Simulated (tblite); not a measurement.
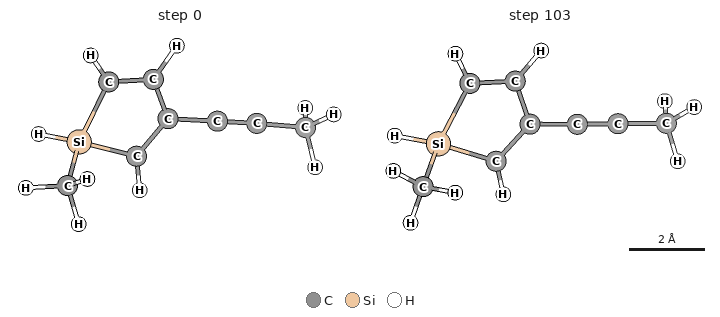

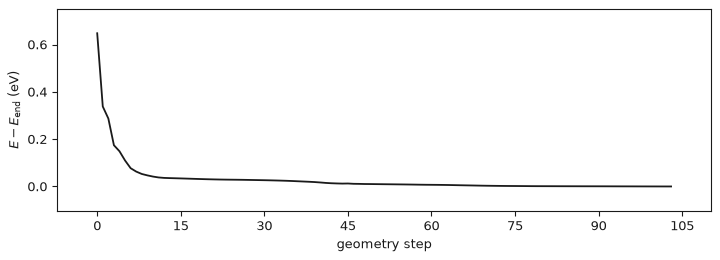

First and last geometry of a relaxation of C$_{8}$H$_{10}$Si, with the history of the run. Style: ball-and-stick. Shown at a tilt.

The calculation used GFN2-xTB geometry optimisation, gas phase in tblite. 

Question: Read the history and describe the run.

Answer: It converged. An H atom moves most after the best rigid fit: 0.75 Å. Largest moves by element: H 0.75 Å, C 0.18 Å, Si 0.06 Å. Some distances before and after: C–C 1.487 → 1.410 Å, C–C 1.390 → 1.467 Å, C–Si 1.822 → 1.899 Å, C–H 1.130 → 1.085 Å. Among the angles between lasting bonds that change: C–C–H 130.7° → 121.5°, Si–C–H 121.2° → 129.1°, C–C–H 117.9° → 125.0°. Among other motions, torsion angles change about C–Si by about 35°. Over 103 geometry steps the energy falls by 0.648 eV. The run took 0.68 s on 1 thread of Arm Neoverse V2, on a shared host.

| step | E − E(0), eV |
| --- | --- |
| 0 | 0.0000 |
| 1 | -0.3096 |
| 2 | -0.3605 |
| 3 | -0.4733 |
| 4 | -0.4989 |
| 5 | -0.5379 |
| 6 | -0.5705 |
| 7 | -0.5848 |
| 8 | -0.5949 |
| 9 | -0.6008 |
| 10 | -0.6058 |
| 15 | -0.6137 |
| 20 | -0.6173 |
| 25 | -0.6193 |
| 30 | -0.6212 |
| 34 | -0.6237 |
| 39 | -0.6290 |
| 44 | -0.6355 |
| 49 | -0.6375 |
| 54 | -0.6389 |
| 59 | -0.6405 |
| 64 | -0.6420 |
| 69 | -0.6443 |
| 74 | -0.6457 |
| 79 | -0.6465 |
| 83 | -0.6467 |
| 88 | -0.6469 |
| 93 | -0.6472 |
| 98 | -0.6475 |
| 103 | -0.6477 |
